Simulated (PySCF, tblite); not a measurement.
# C13H13N: changes of charge, part 2 of 2

tblite 0.8.0 and PySCF 2.14.0. Atoms count from 0. Earlier steps stand in the parts before.

## Step 8: Infrared spectrum with GFN2-xTB

Job settings and geometry (Å):

```
{"job": {"kind": "ir", "xc": "GFN2-xTB", "basis": "xTB"}, "charge": 1, "multiplicity": 2}
C      0.007009    -2.389784     0.044175
N     -0.001073    -0.952265     0.129059
C     -1.195497    -0.283543     0.221280
C     -1.239299     1.014256     0.777896
C     -2.434154     1.687211     0.889099
C     -3.618502     1.091088     0.467772
C     -3.593667    -0.197640    -0.058998
C     -2.406199    -0.883744    -0.179116
C      1.198467    -0.261476     0.058139
C      1.284400     0.915858    -0.708087
C      2.477798     1.596986    -0.803631
C      3.605159     1.135213    -0.134150
C      3.528700    -0.024315     0.629590
C      2.345343    -0.724368     0.723185
H     -0.358209    -2.712271    -0.935682
H     -0.630670    -2.827301     0.813409
H      1.021069    -2.765910     0.148809
H     -0.333731     1.454074     1.167401
H     -2.452673     2.672514     1.328055
H     -4.553577     1.620464     0.557701
H     -4.511198    -0.660072    -0.388254
H     -2.407791    -1.864623    -0.625206
H      0.421211     1.244987    -1.267569
H      2.537258     2.483627    -1.414951
H      4.536377     1.673647    -0.207307
H      4.395860    -0.373137     1.167985
H      2.287917    -1.589857     1.365099
```

The program printed:

```text
mode    cm-1     km/mol
  1      51.0      0.58
  2      78.7      0.10
  3      82.5      0.05
  4     118.2      2.50
  5     151.0      0.14
  6     224.9      0.29
  7     248.0      0.67
  8     318.2      0.02
  9     331.0      0.54
 10     365.7      0.94
 11     380.6      0.62
 12     394.0      3.69
 13     424.9      0.08
 14     506.7      0.38
 15     536.6      1.16
 16     558.7      3.49
 17     579.1      1.27
 18     582.1      0.43
 19     640.4      8.68
 20     652.6      6.15
 21     716.9      0.48
 22     753.6     61.17
 23     762.5     19.54
 24     835.7     18.85
 25     857.9     10.80
 26     867.7     14.76
 27     898.6      2.04
 28     907.6      0.69
 29     926.5      1.17
 30     927.3      0.62
 31     927.5      0.60
 32     931.3      0.13
 33     964.6      1.57
 34     975.1     28.44
 35    1055.3     30.86
 36    1073.1      0.71
 37    1074.3     11.48
 38    1090.7      1.72
 39    1097.6      7.52
 40    1126.1     10.79
 41    1131.4      8.67
 42    1171.3      0.20
 43    1172.3      0.17
 44    1188.7     15.35
 45    1195.1      4.05
 46    1263.0      1.16
 47    1264.2      0.63
 48    1291.3      4.93
 49    1316.4     72.52
 50    1327.1     44.64
 51    1333.5      6.96
 52    1401.1     21.41
 53    1415.7      2.15
 54    1424.1     20.62
 55    1425.4     17.61
 56    1433.5      6.88
 57    1438.0     18.48
 58    1458.0      3.75
 59    1518.0      0.16
 60    1527.4      0.10
 61    1562.3    175.86
 62    1578.2      5.57
 63    2958.0      0.60
 64    3009.8      0.35
 65    3064.3      0.52
 66    3087.8      2.25
 67    3093.5      0.57
 68    3095.6      1.32
 69    3102.5      0.29
 70    3106.0      0.06
 71    3106.9      0.80
 72    3109.4      2.07
 73    3116.5      1.30
 74    3119.0      0.00
 75    3119.9      1.35
ZPE 573.729  H(298)-E 607.933  G(298)-E 474.254 kJ/mol  S 448.36 J/(mol K)
```

Which atoms move in the most intense modes:

| cm⁻¹ | km/mol | atoms |
| --- | --- | --- |
| 754 | 61.2 | H19 15 %, C2 14 % |
| 975 | 28.4 | C9 19 %, C13 19 %, C3 13 %, C7 12 % |
| 1055 | 30.9 | H14 33 %, C0 13 %, H16 11 %, H15 11 % |
| 1316 | 72.5 | N1 21 %, C8 13 %, C2 13 % |
| 1327 | 44.6 | N1 17 %, C8 17 %, C11 11 %, C9 11 % |
| 1401 | 21.4 | H15 33 %, H14 28 %, H16 20 %, C0 11 % |
| 1424 | 20.6 | C12 13 %, C9 12 %, C8 12 % |
| 1562 | 175.9 | C6 15 %, C12 13 %, C4 13 %, C10 12 % |

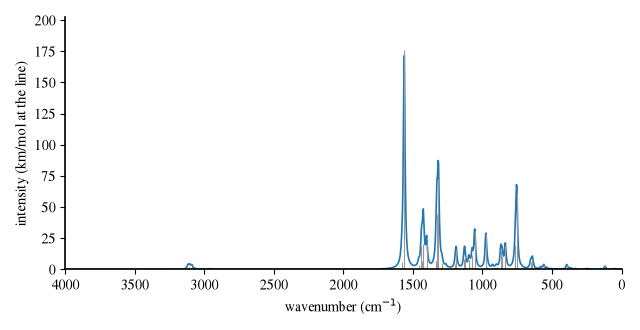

The infrared spectrum from these modes, unscaled. Lines are broadened to a width of 14 cm⁻¹ (Lorentzian).

## Step 9: Geometry optimisation at PBE0-D3(BJ)/def2-SVP

This step treats C13H13N+ (doublet), labelled `CN([C]1C=CC=C[CH+]1)c1ccccc1` (the label fixes atoms and charge, not where charge and spin sit).

The job, as its differences from that of step 8:

```diff
@@ -1,2 +1,2 @@
-{"job": {"kind": "ir", "xc": "GFN2-xTB", "basis": "xTB"}, "charge": 1, "multiplicity": 2}
+{"job": {"xc": "PBE0", "basis": "def2-SVP", "d3": "d3bj", "grid": 1, "kind": "geom"}, "charge": 1, "multiplicity": 2}
 C      0.007009    -2.389784     0.044175
```

The program printed:

```text
step   0  E = -556.67600644  max force = 0.008716
step   1  E = -556.67847056  max force = 0.001814
step   2  E = -556.67849688  max force = 0.000112
step   3  E = -556.67849914  max force = 0.000264
optimisation converged
```

Run time: 5.2 min. Hardware: 1 thread of Arm Neoverse V2, shared host; peak memory 1.6 GiB.

Step by step:

```csv
step,energy from step 0 (eV),largest force component (eV/Å)
0,0.0000,0.4482
1,-0.0671,0.0933
2,-0.0678,0.0058
3,-0.0678,0.0136
```

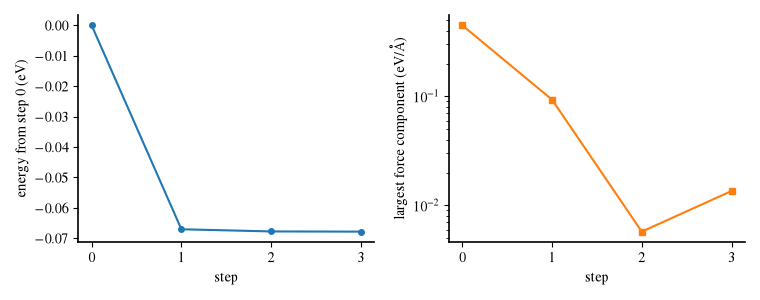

Energy and largest force along the relaxation.

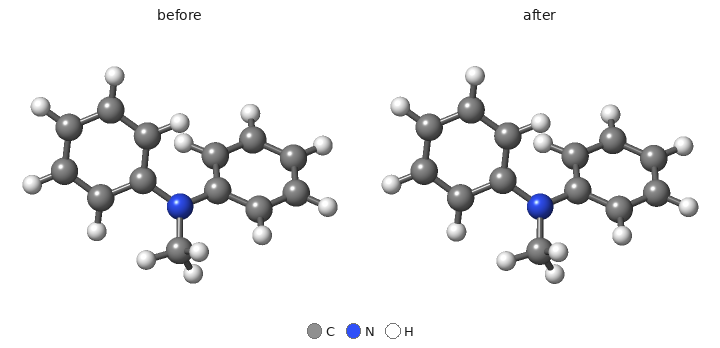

The geometry before (left) and after (right).

Close pairs (by a distance rule), those that changed most:

```
   bond  before (Å)  after (Å)  change (Å)
  C0–N1       1.440      1.455      +0.015
C11–H24       1.078      1.092      +0.014
 C5–H19       1.078      1.092      +0.014
  N1–C8       1.386      1.399      +0.013
C10–H23       1.079      1.092      +0.013
C12–H25       1.079      1.092      +0.013
 C4–H18       1.079      1.092      +0.013
 C6–H20       1.079      1.092      +0.013
```

The end geometry stands in the next job.

```csv
at the end point,value
point group (found at 0.08 Å tolerance),C1
"rotational constants (GHz, main isotopes)","1.567, 0.440, 0.372"
⟨S²⟩,0.780
```

## Step 10: Single point (C13H13N): wB97X-D3(BJ)/ma-def2-SVP

Geometry: PBE0-D3(BJ)/def2-SVP, that of another charge or spin state.

Job settings and geometry (Å):

```
{"job": {"kind": "sp", "xc": "wB97X", "basis": "ma-def2-SVP", "d3": "d3bj", "grid": 2}, "charge": 0, "multiplicity": 1}
C     -0.006125    -2.396144     0.069476
N     -0.004867    -0.943073     0.147571
C     -1.203957    -0.267576     0.251341
C     -1.241864     1.028116     0.829562
C     -2.447700     1.695637     0.948927
C     -3.632930     1.095886     0.508413
C     -3.605474    -0.192193    -0.044375
C     -2.411044    -0.878214    -0.167038
C      1.209031    -0.254397     0.044309
C      1.285679     0.906151    -0.755371
C      2.490438     1.582160    -0.872868
C      3.623727     1.121960    -0.196786
C      3.550420    -0.030062     0.594304
C      2.357697    -0.726186     0.710124
H     -0.334858    -2.714110    -0.933086
H     -0.677151    -2.820587     0.826969
H      1.010784    -2.771896     0.215189
H     -0.327124     1.469956     1.226647
H     -2.473235     2.683602     1.412365
H     -4.582699     1.625470     0.607118
H     -4.530647    -0.657270    -0.389887
H     -2.404382    -1.868495    -0.621771
H      0.409018     1.235075    -1.316226
H      2.553300     2.464884    -1.511994
H      4.570316     1.658001    -0.290659
H      4.432424    -0.380748     1.133411
H      2.301839    -1.603126     1.356975
```

The program printed:

```text
coarse grid: 23240 points
cycle   1  E = -557.7256687748  dE =  3.249e+00  |g| = 3.900e-01  |ddm| = 1.345e+01
cycle   2  E = -557.7603150722  dE = -3.465e-02  |g| = 2.847e-01  |ddm| = 2.691e+00
cycle   3  E = -557.7784937294  dE = -1.818e-02  |g| = 9.642e-02  |ddm| = 1.027e+00
cycle   4  E = -557.7809922793  dE = -2.499e-03  |g| = 3.120e-02  |ddm| = 4.207e-01
cycle   5  E = -557.7812200490  dE = -2.278e-04  |g| = 3.445e-03  |ddm| = 1.069e-01
cycle   6  E = -557.7812260987  dE = -6.050e-06  |g| = 1.695e-03  |ddm| = 2.904e-02
final grid: 226536 points
cycle   7  E = -557.8416876223  dE = -3.383e-05  |g| = 2.641e-03  |ddm| = 1.977e-01
cycle   8  E = -557.8416891190  dE = -1.497e-06  |g| = 1.741e-03  |ddm| = 3.471e-02
cycle   9  E = -557.8416898997  dE = -7.808e-07  |g| = 3.893e-04  |ddm| = 6.425e-03
cycle  10  E = -557.8416899513  dE = -5.157e-08  |g| = 2.397e-04  |ddm| = 4.022e-03
cycle  11  E = -557.8416899697  dE = -1.840e-08  |g| = 3.938e-05  |ddm| = 1.349e-03
cycle  12  E = -557.8416899713  dE = -1.582e-09  |g| = 3.354e-05  |ddm| = 3.723e-04
converged SCF energy = -557.8416899713
```

Wall time 51 s (1 thread of Arm Neoverse V2, shared host); peak memory 1.8 GiB.

## Step 11: Single point (C13H13N+ (doublet), CN([C]1C=CC=C[CH+]1)c1ccccc1): wB97X-D3(BJ)/ma-def2-SVP

Geometry: PBE0-D3(BJ)/def2-SVP.

The job, as its differences from that of step 10:

```diff
@@ -1,2 +1,2 @@
-{"job": {"kind": "sp", "xc": "wB97X", "basis": "ma-def2-SVP", "d3": "d3bj", "grid": 2}, "charge": 0, "multiplicity": 1}
+{"job": {"kind": "sp", "xc": "wB97X", "basis": "ma-def2-SVP", "d3": "d3bj", "grid": 2}, "charge": 1, "multiplicity": 2}
 C     -0.006125    -2.396144     0.069476
```

The program printed:

```text
final grid: 226536 points
cycle   1  E = -557.5538416150  dE = -8.693e-03  |g| = 2.304e-01  |ddm| = 1.610e+00
cycle   2  E = -557.5449953507  dE =  8.846e-03  |g| = 2.745e-01  |ddm| = 1.399e+00
cycle   3  E = -557.5814898931  dE = -3.649e-02  |g| = 2.352e-02  |ddm| = 7.094e-01
cycle   4  E = -557.5820737251  dE = -5.838e-04  |g| = 1.193e-02  |ddm| = 7.860e-02
cycle   5  E = -557.5825305276  dE = -4.568e-04  |g| = 6.366e-03  |ddm| = 7.812e-02
cycle   6  E = -557.5826726386  dE = -1.421e-04  |g| = 3.802e-03  |ddm| = 4.134e-02
cycle   7  E = -557.5827318083  dE = -5.917e-05  |g| = 1.675e-03  |ddm| = 3.191e-02
cycle   8  E = -557.5827457450  dE = -1.394e-05  |g| = 1.109e-03  |ddm| = 1.456e-02
cycle   9  E = -557.5827500134  dE = -4.268e-06  |g| = 5.574e-04  |ddm| = 7.352e-03
cycle  10  E = -557.5827517711  dE = -1.758e-06  |g| = 3.018e-04  |ddm| = 5.691e-03
cycle  11  E = -557.5827521542  dE = -3.831e-07  |g| = 1.295e-04  |ddm| = 2.861e-03
cycle  12  E = -557.5827522078  dE = -5.358e-08  |g| = 6.131e-05  |ddm| = 1.013e-03
cycle  13  E = -557.5827522195  dE = -1.169e-08  |g| = 3.181e-05  |ddm| = 4.845e-04
cycle  14  E = -557.5827522227  dE = -3.235e-09  |g| = 1.812e-05  |ddm| = 2.241e-04
converged SCF energy = -557.5827522227
```

It took 1.8 min on 1 thread of Arm Neoverse V2, shared host; peak memory 1.9 GiB.

## Step 12: Single point (C13H13N): wB97X-D3(BJ)/ma-def2-SVP in N,N-dimethylformamide

Geometry: PBE0-D3(BJ)/def2-SVP.

Job settings and geometry (Å):

```
{"job": {"kind": "sp", "xc": "wB97X", "basis": "ma-def2-SVP", "d3": "d3bj", "grid": 2, "solvent": "N,N-dimethylformamide"}, "charge": 0, "multiplicity": 1}
C      0.003677    -2.357678    -0.094168
N      0.001317    -0.941623     0.183614
C     -1.214397    -0.270218     0.273177
C     -1.286537     1.025811     0.824038
C     -2.505175     1.679762     0.941780
C     -3.692207     1.069691     0.529857
C     -3.631685    -0.214545    -0.001660
C     -2.414629    -0.880944    -0.133678
C      1.221772    -0.240843     0.083400
C      1.361403     0.845111    -0.793189
C      2.576723     1.514275    -0.898762
C      3.679471     1.103357    -0.149474
C      3.549579     0.019231     0.716934
C      2.330220    -0.641591     0.841489
H     -0.315789    -2.584759    -1.129471
H     -0.664029    -2.896697     0.596291
H      1.019123    -2.751271     0.030201
H     -0.374090     1.512597     1.171523
H     -2.528493     2.682221     1.376804
H     -4.648060     1.587925     0.628145
H     -4.546360    -0.714756    -0.330056
H     -2.404187    -1.881239    -0.566152
H      0.504024     1.159268    -1.391842
H      2.667075     2.357426    -1.588058
H      4.634154     1.625862    -0.240257
H      4.402135    -0.308061     1.316955
H      2.225084    -1.471541     1.543934
```

The program printed:

```text
final grid: 226536 points
cycle   1  E = -557.8529658901  dE = -7.939e-04  |g| = 1.771e-02  |ddm| = 1.274e+00
cycle   2  E = -557.8530590370  dE = -9.315e-05  |g| = 1.007e-02  |ddm| = 4.009e-01
cycle   3  E = -557.8530881884  dE = -2.915e-05  |g| = 2.443e-03  |ddm| = 5.732e-02
cycle   4  E = -557.8530915030  dE = -3.315e-06  |g| = 1.408e-03  |ddm| = 5.753e-02
cycle   5  E = -557.8530922336  dE = -7.306e-07  |g| = 2.721e-04  |ddm| = 1.481e-02
cycle   6  E = -557.8530922817  dE = -4.805e-08  |g| = 1.267e-04  |ddm| = 2.318e-03
cycle   7  E = -557.8530922952  dE = -1.355e-08  |g| = 4.225e-05  |ddm| = 1.562e-03
cycle   8  E = -557.8530922974  dE = -2.172e-09  |g| = 1.752e-05  |ddm| = 4.725e-04
converged SCF energy = -557.8530922974
```

Run time: 45 s. Hardware: 1 thread of Arm Neoverse V2, shared host; peak memory 2 GiB.

## Step 13: Single point (C13H13N+ (doublet), CN([C]1C=CC=C[CH+]1)c1ccccc1): wB97X-D3(BJ)/ma-def2-SVP in N,N-dimethylformamide

Geometry: PBE0-D3(BJ)/def2-SVP.

Job settings and geometry (Å):

```
{"job": {"kind": "sp", "xc": "wB97X", "basis": "ma-def2-SVP", "d3": "d3bj", "grid": 2, "solvent": "N,N-dimethylformamide"}, "charge": 1, "multiplicity": 2}
C     -0.006125    -2.396144     0.069476
N     -0.004867    -0.943073     0.147571
C     -1.203957    -0.267576     0.251341
C     -1.241864     1.028116     0.829562
C     -2.447700     1.695637     0.948927
C     -3.632930     1.095886     0.508413
C     -3.605474    -0.192193    -0.044375
C     -2.411044    -0.878214    -0.167038
C      1.209031    -0.254397     0.044309
C      1.285679     0.906151    -0.755371
C      2.490438     1.582160    -0.872868
C      3.623727     1.121960    -0.196786
C      3.550420    -0.030062     0.594304
C      2.357697    -0.726186     0.710124
H     -0.334858    -2.714110    -0.933086
H     -0.677151    -2.820587     0.826969
H      1.010784    -2.771896     0.215189
H     -0.327124     1.469956     1.226647
H     -2.473235     2.683602     1.412365
H     -4.582699     1.625470     0.607118
H     -4.530647    -0.657270    -0.389887
H     -2.404382    -1.868495    -0.621771
H      0.409018     1.235075    -1.316226
H      2.553300     2.464884    -1.511994
H      4.570316     1.658001    -0.290659
H      4.432424    -0.380748     1.133411
H      2.301839    -1.603126     1.356975
```

The program printed:

```text
final grid: 226536 points
cycle   1  E = -557.6548036251  dE = -1.042e-03  |g| = 2.223e-02  |ddm| = 1.149e+00
cycle   2  E = -557.6549017675  dE = -9.814e-05  |g| = 2.028e-02  |ddm| = 3.300e-01
cycle   3  E = -557.6551336940  dE = -2.319e-04  |g| = 3.528e-03  |ddm| = 5.333e-02
cycle   4  E = -557.6551516595  dE = -1.797e-05  |g| = 1.714e-03  |ddm| = 4.604e-02
cycle   5  E = -557.6551569708  dE = -5.311e-06  |g| = 8.153e-04  |ddm| = 1.443e-02
cycle   6  E = -557.6551588959  dE = -1.925e-06  |g| = 3.954e-04  |ddm| = 7.351e-03
cycle   7  E = -557.6551595986  dE = -7.027e-07  |g| = 1.809e-04  |ddm| = 4.681e-03
cycle   8  E = -557.6551597042  dE = -1.056e-07  |g| = 6.680e-05  |ddm| = 1.536e-03
cycle   9  E = -557.6551597223  dE = -1.804e-08  |g| = 4.374e-05  |ddm| = 9.527e-04
cycle  10  E = -557.6551597294  dE = -7.114e-09  |g| = 2.764e-05  |ddm| = 3.017e-04
converged SCF energy = -557.6551597294
```

Run time: 80 s. Hardware: 1 thread of Arm Neoverse V2, shared host; peak memory 2 GiB.

## Step 14: Changes of charge: wB97X-D3(BJ)/ma-def2-SVP

This step combines the energies above: geometries from PBE0-D3(BJ)/def2-SVP, zero-point and thermal terms from GFN2-xTB.

Job settings and geometry (Å):

```
{"job": {"kind": "rx", "dirs": [1], "geom": {"xc": "PBE0", "basis": "def2-SVP", "d3": "d3bj", "grid": 1}, "level": {"xc": "wB97X", "basis": "ma-def2-SVP", "d3": "d3bj", "solvents": ["N,N-dimethylformamide"]}}, "charge": 0, "multiplicity": 1}
C      0.003677    -2.357678    -0.094168
N      0.001317    -0.941623     0.183614
C     -1.214397    -0.270218     0.273177
C     -1.286537     1.025811     0.824038
C     -2.505175     1.679762     0.941780
C     -3.692207     1.069691     0.529857
C     -3.631685    -0.214545    -0.001660
C     -2.414629    -0.880944    -0.133678
C      1.221772    -0.240843     0.083400
C      1.361403     0.845111    -0.793189
C      2.576723     1.514275    -0.898762
C      3.679471     1.103357    -0.149474
C      3.549579     0.019231     0.716934
C      2.330220    -0.641591     0.841489
H     -0.315789    -2.584759    -1.129471
H     -0.664029    -2.896697     0.596291
H      1.019123    -2.751271     0.030201
H     -0.374090     1.512597     1.171523
H     -2.528493     2.682221     1.376804
H     -4.648060     1.587925     0.628145
H     -4.546360    -0.714756    -0.330056
H     -2.404187    -1.881239    -0.566152
H      0.504024     1.159268    -1.391842
H      2.667075     2.357426    -1.588058
H      4.634154     1.625862    -0.240257
H      4.402135    -0.308061     1.316955
H      2.225084    -1.471541     1.543934
```

Output (the driver's rows laid out field by field):

```text
ionisation and electron attachment, wB97X-D3(BJ)/ma-def2-SVP // PBE0-D3(BJ)/def2-SVP

row 1
  change                  oxidation
  charge                  1
  multiplicity            2
  vertical_ev             7.2199
  vertical_s2             0.796
  formula                 C13H13N
  smiles                  CN([C]1C=CC=C[CH+]1)c1ccccc1
  kept                    yes
  pieces                  1
  point_group             C1
  adiabatic_electronic_ev 7.1366
  adiabatic_ev            7.1115
  free_energy_ev          7.0957
  s2                      0.802
  bonds_moved             0 1 1.443 1.455; 1 2 1.392 1.38; 1 8 1.411 1.399; 6 7 1.394 1.383
  spin_on                 1 N 0.478; 5 C 0.231; 3 C 0.191; 7 C 0.161
  charge_moved            1 N 0.22; 5 C 0.1
  vertical_back_ev        7.0461
  relaxation_parent_ev    0.0905
  relaxation_ion_ev       0.0833
  reorganisation_ev       0.1738
  solution                solvent N,N-dimethylformamide, absolute_potential_v 5.3452, solvation_parent_kj -21.2, solvation_ion_kj -190.11
```

Wall time 17 min (1 thread of Arm Neoverse V2, shared host); peak memory 2 GiB.

Energy taken up on oxidation, or given off on reduction (eV; adiabatic with zero-point energy):

```
                    change                       product  vertical  adiabatic  free energy  reorganisation  ⟨S²⟩
oxidation (multiplicity 2)  CN([C]1C=CC=C[CH+]1)c1ccccc1      7.22       7.11         7.10            0.17  0.80
```

On oxidation to multiplicity 2 charge changes most on N1 (+0.22 e), C5 (+0.10 e); the spin sits on N1 (0.48), C5 (0.23), C3 (0.19); the bond C0–N1 goes from 1.443 to 1.455 Å; the absolute potential is 5.35 V in N,N-dimethylformamide.

## Step 15: What came out

The summary covers parts 1 to 2.

```
                                    quantity                                value
   strongest single infrared mode (GFN2-xTB)                1352 cm⁻¹, 263 km/mol
                zero-point energy (GFN2-xTB)                       137.7 kcal/mol
                                 point group                                   C1
        rotational constants (main isotopes)                 1.59, 0.43, 0.37 GHz
ionisation energy (wB97X-D3(BJ)/ma-def2-SVP)  vertical 7.22 eV, adiabatic 7.11 eV
```

No mode is imaginary among the 75: a minimum at this level. The strongest single mode, at 1352 cm⁻¹, is spread over many atoms; the largest shares are those of N1, C2. Unscaled tight-binding wavenumbers are off by several per cent, some by more. Its intensities can rank the bands wrongly. Over 5 steps the energy fell by 0.076 eV; of the close pairs, C10–H23 changed most, 1.080 to 1.093 Å (PBE0/def2-SVP). At wB97X-D3(BJ)/ma-def2-SVP, relaxation with the zero-point term after oxidation moves the energy taken up from 7.22 eV (vertical) to 7.11 eV (adiabatic, with zero-point energy).
